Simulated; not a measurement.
**Ga1-xAlxAs: energy of mixing**

What does it cost to mix the two end members?

Calculated with an electronic-structure code, PBEsol, PAW files of the set soft_1, cutoff 600 eV, Fermi–Dirac smearing 0.02 eV, k-mesh 4×4×4, no spin polarisation, no spin-orbit coupling.

Each composition is one ordered cell of the zinc blende structure with 8 sites to fill (x is the share of Al on the Ga sites), chosen so that its near-neighbour pairs are as close to random as the cell allows, with cell and atoms relaxed. The cell at x = 0.125: a = 8.0065 Å, b = 8.0065 Å, c = 8.0065 Å, α = 60.00°, β = 60.00°, γ = 60.00°.

| x | formula | space group | mixing energy for each mixed site (meV) |
| --- | --- | --- | --- |
| 0 | GaAs | F-43m | 0.0 |
| 0.125 | AlGa7As8 | F-43m | 3.2 |
| 0.25 | AlGa3As4 | Amm2 | 5.4 |
| 0.5 | AlGaAs2 | Ima2 | 7.4 |
| 0.625 | Al5Ga3As8 | R3m | 6.4 |
| 0.75 | Al3GaAs4 | Amm2 | 5.3 |
| 0.875 | Al7GaAs8 | F-43m | 3.1 |
| 1 | AlAs | F-43m | 0.0 |

**Question.** Fit the trend and give the value at x = 0.375, a row left out above.

The law is y = (1 − x) y0 + x y1 − b x(1 − x). With w = x(1 − x) and δ the distance of each inner row from the straight line, b = −Σδw/Σw².

```
    x       w    δ
0.125  0.1094  3.2
 0.25  0.1875  5.4
  0.5  0.2500  7.4
0.625  0.2344  6.4
 0.75  0.1875  5.3
0.875  0.1094  3.1
```

Σδw = 6.045 and Σw² = 0.2117, so b = −29 meV. At x = 0.375 the law gives 6.7 meV. The run itself gives 6.4 meV, so the estimate misses by 0.3 meV; the fitted rows themselves lie up to 0.3 meV off the law.

The interaction parameter of a regular solution is Ω = −b = 29 meV for each mixed site. It is positive, and Ω/2k_B = 166 K is the top of the miscibility gap in that model, a rough figure that leaves out vibrations, ordering and substrate strain.

One small ordered cell stands for each composition, so a random alloy may differ.

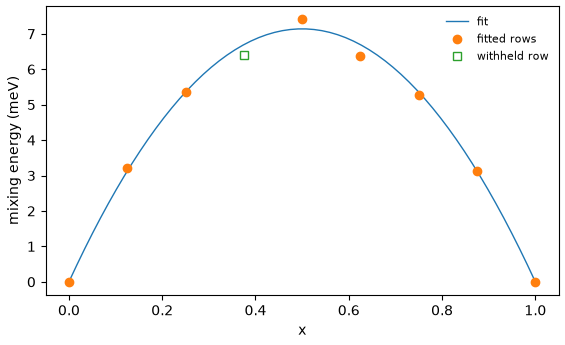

The fitted law, the rows behind it and the withheld row.

Wall times in the study that this comes from, which may hold more runs than are used here (cell relaxation and bands, PBEsol, 16 atoms, k-mesh 4×4×4, cutoff 600 eV), on shared hosts:

| formula | hardware | wall time |
| --- | --- | --- |
| GaAs | 4 threads of Intel Xeon Platinum 8375C at 2.90GHz (Ice Lake) | 89 s |
| AlGa7As8 | 4 threads of Intel Xeon Platinum 8581C at 2.30GHz (Emerald Rapids) | 68 s |
| AlGa3As4 | 4 threads of Arm Neoverse V1 | 3.8 min |
| Al3Ga5As8 | 4 threads of Arm Neoverse V1 | 3.6 min |
| AlGaAs2 | 4 threads of Intel Xeon at 2.80GHz (Skylake/Cascade Lake) | 2.6 min |
| Al5Ga3As8 | 4 threads of AMD EPYC 9B14 (Zen 4) | 77 s |
| Al3GaAs4 | 4 threads of Arm Neoverse N1 | 5.4 min |
| Al7GaAs8 | 4 threads of Intel Xeon Platinum 8581C at 2.10GHz (Emerald Rapids) | 41 s |
| AlAs | 4 threads of Arm Neoverse N1 | 2.1 min |

[Logs are printed without paths, hosts, clocks, repeated set-up lines and the standing remarks that a program may print on its own settings, such as how far it seeks lower states.]
